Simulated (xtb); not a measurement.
**CH$_{6}$O$_{3}$Si: geometry relaxation (part 3 of 3)**

CH$_{6}$O$_{3}$Si, SMILES OC(O)O[SiH3]; GFN1-xTB, ALPB solvent thf (xtb 6.7.1 later snapshot). The starting geometry was optimised with GFN1-xTB.

What the program printed, continued:
```
         :::::::::::::::::::::::::::::::::::::::::::::::::::::
         ::                     SUMMARY                     ::
         :::::::::::::::::::::::::::::::::::::::::::::::::::::
         :: total energy             -21.434702816505 Eh    ::
         :: w/o Gsasa/hb/shift       -21.425009687649 Eh    ::
         :: gradient norm              0.000548737109 Eh/a0 ::
         :: HOMO-LUMO gap              7.188301863132 eV    ::
         ::.................................................::
         :: SCC energy               -21.559051277131 Eh    ::
         :: -> electrostatic           0.127155783600 Eh    ::
         :: -> Gsolv                  -0.017838656367 Eh    ::
         ::    -> Gelec               -0.008145527512 Eh    ::
         ::    -> Gsasa               -0.005658893105 Eh    ::
         ::    -> Ghb                 -0.010268523169 Eh    ::
         ::    -> Gshift               0.006234287418 Eh    ::
         :: repulsion energy           0.127399438613 Eh    ::
         :: dispersion energy         -0.003050977986 Eh    ::
         :: halogen bond corr.         0.000000000000 Eh    ::
         :: add. restraining           0.000000000000 Eh    ::
         :: total charge               0.000000000000 e     ::
         :::::::::::::::::::::::::::::::::::::::::::::::::::::

           -------------------------------------------------
          |                Property Printout                |
           -------------------------------------------------

    * Orbital Energies and Occupations

         #    Occupation            Energy/Eh            Energy/eV
      -------------------------------------------------------------
         1        2.0000           -0.8141746             -22.1548
       ...           ...                  ...                  ...
         4        2.0000           -0.7054005             -19.1949
         5        2.0000           -0.6700503             -18.2330
         6        2.0000           -0.6528079             -17.7638
         7        2.0000           -0.6333499             -17.2343
         8        2.0000           -0.5820043             -15.8371
         9        2.0000           -0.5747034             -15.6385
        10        2.0000           -0.5666948             -15.4206
        11        2.0000           -0.5364378             -14.5972
        12        2.0000           -0.5171514             -14.0724
        13        2.0000           -0.5092306             -13.8569
        14        2.0000           -0.5086127             -13.8401
        15        2.0000           -0.4507122             -12.2645
        16        2.0000           -0.4504842             -12.2583 (HOMO)
        17                         -0.1863190              -5.0700 (LUMO)
        18                         -0.1427144              -3.8835
        19                         -0.1417916              -3.8583
        20                         -0.1156333              -3.1465
        21                         -0.0990071              -2.6941
        22                         -0.0699747              -1.9041
        23                         -0.0460114              -1.2520
        24                         -0.0450603              -1.2262
        25                         -0.0308949              -0.8407
        26                          0.0403862               1.0990
        27                          0.0436483               1.1877
       ...                                ...                  ...
        37                          1.4003452              38.1053
      -------------------------------------------------------------
                  HL-Gap            0.2641652 Eh            7.1883 eV
             Fermi-level           -0.3184016 Eh           -8.6641 eV

  Mulliken/CM5 charges         n(s)   n(p)   n(d)
     1     -0.58605 -0.79216   1.688  4.898  0.000
     2      0.61582  0.62975   0.926  2.458  0.000
     3     -0.58605 -0.79215   1.688  4.898  0.000
     4     -0.42227 -0.47528   1.634  4.788  0.000
     5      0.35435  0.09281   1.173  1.716  0.757
     6      0.38985  0.56878   0.610  0.000  0.000
     7      0.06950  0.15216   0.930  0.000  0.000
     8      0.38985  0.56877   0.610  0.000  0.000
     9     -0.07629  0.01418   1.076  0.000  0.000
    10     -0.07436  0.01656   1.074  0.000  0.000
    11     -0.07436  0.01657   1.074  0.000  0.000

Wiberg/Mayer (AO) data.
largest (>0.10) Wiberg bond orders for each atom

 ---------------------------------------------------------------------------
     #   Z sym  total        # sym  WBO       # sym  WBO       # sym  WBO
 ---------------------------------------------------------------------------
     1   8      1.919 --     2      0.985     6      0.838
     2   6      3.815 --     1      0.985     3      0.985     7      0.951
                             4      0.871
     3   8      1.919 --     2      0.985     8      0.838
     4   8      2.375 --     5      1.414     2      0.871
     5  14      4.302 --     4      1.414    10      0.946    11      0.946
                             9      0.945
     6   1      0.857 --     1      0.838
     7   1      1.015 --     2      0.951
     8   1      0.857 --     3      0.838
     9   1      0.990 --     5      0.945
    10   1      0.991 --     5      0.946
    11   1      0.991 --     5      0.946
 ---------------------------------------------------------------------------

Topologies differ in total number of bonds
Writing topology from bond orders to xtbtopo.mol

 dipole moment from electron density (au)
     X       Y       Z
  -0.3444  -0.3989  -1.0886  total (Debye):    3.074

           -------------------------------------------------
          |                Geometry Summary                 |
           -------------------------------------------------

      molecular mass/u    :       94.1420939
   center of mass at/Å    :       -0.0566007      -0.0116601       0.1164893
  moments of inertia/u·Å² :        0.5865777E+02   0.2382242E+03   0.2762376E+03
rotational constants/cm⁻¹ :        0.2873896E+00   0.7076373E-01   0.6102584E-01

 * 10 selected distances

     #   Z          #   Z                                           value/Å
     1   8          2   6                                         1.3804193
     2   6          3   8                                         1.3804185
     2   6          4   8                                         1.4209144
     4   8          5  14                                         1.6121213 (max)
     1   8          6   1                                         0.9617884 (min)
     2   6          7   1                                         1.1029809
     3   8          8   1                                         0.9618211
     5  14          9   1                                         1.4510184
     5  14         10   1                                         1.4491820
     5  14         11   1                                         1.4491641

 * 5 distinct bonds (by element types)

   Z      Z             #   av. dist./Å        max./Å        min./Å
   1 H    6 C           1     1.1029809     1.1029809     1.1029809
   1 H    8 O           2     0.9618048     0.9618211     0.9617884
   6 C    8 O           3     1.3939174     1.4209144     1.3804185
   1 H   14 Si          3     1.4497882     1.4510184     1.4491641
   8 O   14 Si          1     1.6121213     1.6121213     1.6121213

optimized geometry written to: xtbopt.xyz

           -------------------------------------------------
          | TOTAL ENERGY              -21.434702816505 Eh   |
          | GRADIENT NORM               0.000548737109 Eh/α |
          | HOMO-LUMO GAP               7.188301863132 eV   |
           -------------------------------------------------

------------------------------------------------------------------------
------------------------------------------------------------------------
 total:
 *  cpu-time:     0 d,  0 h,  0 min,  0.077 sec
 * ratio c/w:     1.000 speedup
 SCF:
 *  cpu-time:     0 d,  0 h,  0 min,  0.009 sec
 * ratio c/w:     1.000 speedup
 ANC optimizer:
 *  cpu-time:     0 d,  0 h,  0 min,  0.063 sec
 * ratio c/w:     1.000 speedup
```

File xtbopt.xyz:
```
11
 energy: -21.434702816505 gnorm: 0.000548737109 xtb: 6.7.1
O           -1.95847045836136        0.31068311951245        0.54686681099274
C           -0.76959989036332       -0.27828980300543        0.92799000353787
O           -0.81566767426834       -1.65774193011790        0.90465343731693
O            0.28686988722139        0.18418449670683        0.09793798790259
Si           1.49300856422923        0.71636569635311       -0.82993443646945
H           -2.19445141178915        0.09026779627465       -0.35909500443491
H           -0.56438439337404        0.02973930766465        1.96701419333893
H           -0.98097403568988       -1.99687863500612        0.01991630550241
H            2.44567578624511        1.40864087588608        0.01778849390892
H            0.94310478402089        1.61798847195447       -1.82231055834625
H            2.11489784212947       -0.42494839622278       -1.47081823324980
```

Standard error:
```
normal termination of xtb
```

Trajectory as extended XYZ (Å, eV, eV/Å), 8 frames, from step=0 to step=7:
```
11
Properties=species:S:1:pos:R:3 step=0 energy=-583.25746
O    -1.9634    0.3059    0.5445
C    -0.7768   -0.2785    0.9494
O    -0.8227   -1.6602    0.9010
O     0.2805    0.1877    0.1381
Si    1.4663    0.7016   -0.8256
H    -2.1026    0.1580   -0.4000
H    -0.6001    0.0138    1.9957
H    -0.8696   -1.9603   -0.0160
H     2.4354    1.3986   -0.0069
H     0.8906    1.5882   -1.8165
H     2.0623   -0.4547   -1.4637
11
Properties=species:S:1:pos:R:3 step=1 energy=-583.26168
O    -1.9659    0.3071    0.5457
C    -0.7778   -0.2802    0.9437
O    -0.8231   -1.6626    0.9029
O     0.2821    0.1878    0.1337
Si    1.4707    0.7039   -0.8266
H    -2.1215    0.1563   -0.3932
H    -0.5950    0.0157    1.9898
H    -0.8819   -1.9738   -0.0071
H     2.4396    1.4016   -0.0046
H     0.9007    1.5932   -1.8184
H     2.0721   -0.4489   -1.4659
11
Properties=species:S:1:pos:R:3 step=2 energy=-583.26521
O    -1.9662    0.3081    0.5468
C    -0.7772   -0.2811    0.9371
O    -0.8226   -1.6630    0.9045
O     0.2852    0.1878    0.1251
Si    1.4780    0.7077   -0.8291
H    -2.1528    0.1469   -0.3828
H    -0.5864    0.0194    1.9825
H    -0.9077   -1.9934    0.0053
H     2.4440    1.4051    0.0009
H     0.9169    1.6024   -1.8213
H     2.0888   -0.4399   -1.4691
11
Properties=species:S:1:pos:R:3 step=3 energy=-583.26643
O    -1.9638    0.3090    0.5472
C    -0.7754   -0.2806    0.9337
O    -0.8205   -1.6614    0.9049
O     0.2872    0.1878    0.1185
Si    1.4832    0.7105   -0.8301
H    -2.1715    0.1353   -0.3761
H    -0.5808    0.0219    1.9778
H    -0.9280   -2.0022    0.0117
H     2.4453    1.4067    0.0061
H     0.9265    1.6075   -1.8227
H     2.0979   -0.4345   -1.4709
11
Properties=species:S:1:pos:R:3 step=4 energy=-583.26717
O    -1.9606    0.3101    0.5469
C    -0.7731   -0.2797    0.9313
O    -0.8176   -1.6592    0.9046
O     0.2883    0.1874    0.1116
Si    1.4876    0.7131   -0.8305
H    -2.1851    0.1201   -0.3697
H    -0.5757    0.0243    1.9737
H    -0.9486   -2.0051    0.0160
H     2.4457    1.4075    0.0109
H     0.9339    1.6117   -1.8232
H     2.1050   -0.4303   -1.4716
11
Properties=species:S:1:pos:R:3 step=5 energy=-583.26762
O    -1.9584    0.3108    0.5464
C    -0.7714   -0.2789    0.9302
O    -0.8157   -1.6578    0.9042
O     0.2884    0.1866    0.1064
Si    1.4903    0.7147   -0.8303
H    -2.1905    0.1072   -0.3652
H    -0.5719    0.0261    1.9711
H    -0.9630   -2.0028    0.0178
H     2.4456    1.4078    0.0139
H     0.9378    1.6142   -1.8229
H     2.1088   -0.4280   -1.4715
11
Properties=species:S:1:pos:R:3 step=6 energy=-583.26789
O    -1.9577    0.3109    0.5462
C    -0.7703   -0.2784    0.9292
O    -0.8150   -1.6573    0.9041
O     0.2878    0.1855    0.1019
Si    1.4919    0.7157   -0.8299
H    -2.1927    0.0966   -0.3617
H    -0.5682    0.0280    1.9690
H    -0.9739   -1.9989    0.0188
H     2.4456    1.4081    0.0160
H     0.9405    1.6162   -1.8224
H     2.1118   -0.4264   -1.4711
11
Properties=species:S:1:pos:R:3 step=7 energy=-583.26798
O    -1.9585    0.3107    0.5469
C    -0.7696   -0.2783    0.9280
O    -0.8157   -1.6577    0.9046
O     0.2869    0.1842    0.0979
Si    1.4930    0.7164   -0.8299
H    -2.1944    0.0903   -0.3591
H    -0.5644    0.0297    1.9670
H    -0.9810   -1.9969    0.0199
H     2.4457    1.4086    0.0178
H     0.9431    1.6180   -1.8223
H     2.1149   -0.4249   -1.4708
```

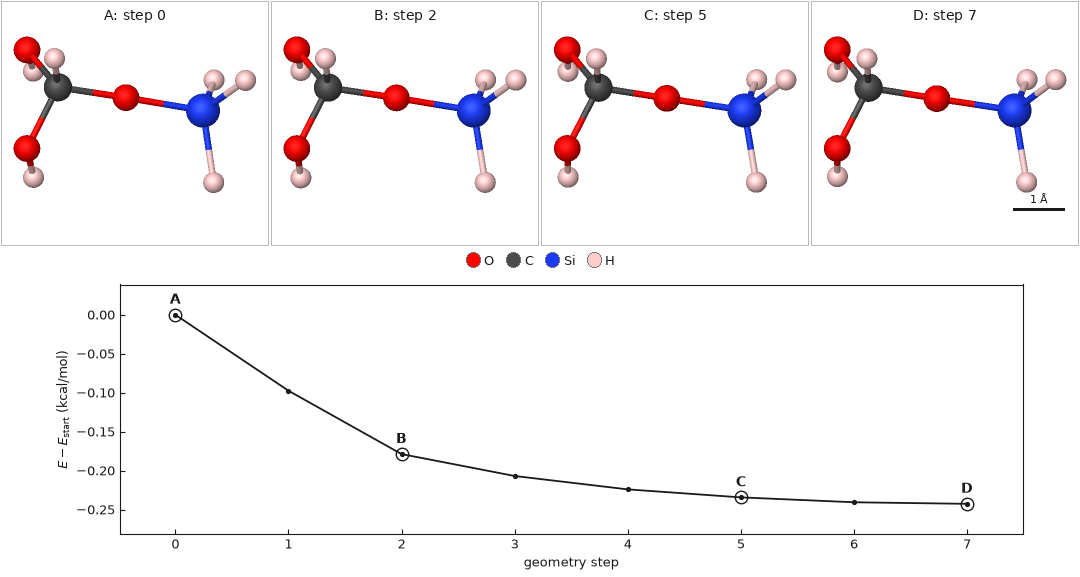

**Figure 1.** Frames of the relaxation (ball-and-stick view, seen at a tilt) above the curves, on which the letters mark them (steps are counted from 0).

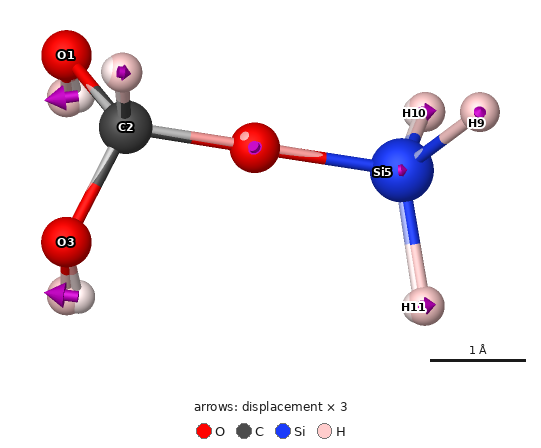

**Figure 2.** Start (faint) and end (solid) with the displacements as pink arrows, magnified 3 times (ball-and-stick view, seen at a tilt). The two geometries are laid on each other by the best rigid fit. The largest moves after the best rigid fit, 0.12 Å, are those of H6 and H8. By element the largest moves are H 0.12 Å, O 0.04 Å, Si 0.03 Å, C 0.02 Å. Distances before and after: C2–O4 1.412 → 1.421 Å, O1–H6 0.966 → 0.962 Å. The energy falls by 0.24 kcal/mol in 7 geometry steps. (Atoms are counted from 1 in the order of the input.)

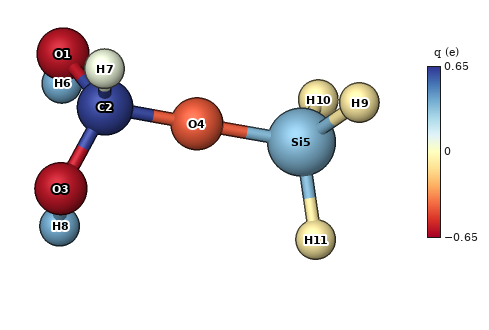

**Figure 3.** Mulliken charges, as the colour of each atom (ball-and-stick view, seen at a tilt; atoms are numbered from 1 in the order of the input). By element: O −0.59 to −0.42, C +0.62, Si +0.35 and H −0.08 to +0.39 e.

The run was set up as follows.

Input (struc.xyz):
```
11
CH6O3Si
O     -1.963382     0.305899     0.544514
C     -0.776762    -0.278523     0.949392
O     -0.822690    -1.660241     0.901006
O      0.280471     0.187678     0.138110
Si     1.466306     0.701585    -0.825635
H     -2.102579     0.158008    -0.399951
H     -0.600059     0.013809     1.995745
H     -0.869590    -1.960333    -0.016055
H      2.435444     1.398644    -0.006921
H      0.890565     1.588170    -1.816462
H      2.062285    -0.454685    -1.463734
```

File detailed.inp:
```
$gbsa
   gbsagrid=tight
$end
```

Run as:
```bash
xtb struc.xyz -c 0 --uhf 0 -I detailed.inp --alpb thf -o --gfn 1 | tee out.txt
```

Summary:

- outcome: converged
- electrons treated: 32
- total energy: −21.434703 hartree
- dispersion energy: −0.003051 hartree
- solvation energy: −0.017839 hartree
- basis functions: 38
- HOMO: −12.26 eV
- LUMO: −5.07 eV
- dipole moment: 3.07 D
- hardware: 1 thread of Arm Neoverse V1, 24 GiB of memory available, shared host
- peak memory: 0.072 GiB

Settings noted for this run: method = gfn1-xtb; task = optimise; x = {"surface_grid": "tight"}; geo = {"prev": "A"}; sm = ALPB; solvent = thf.
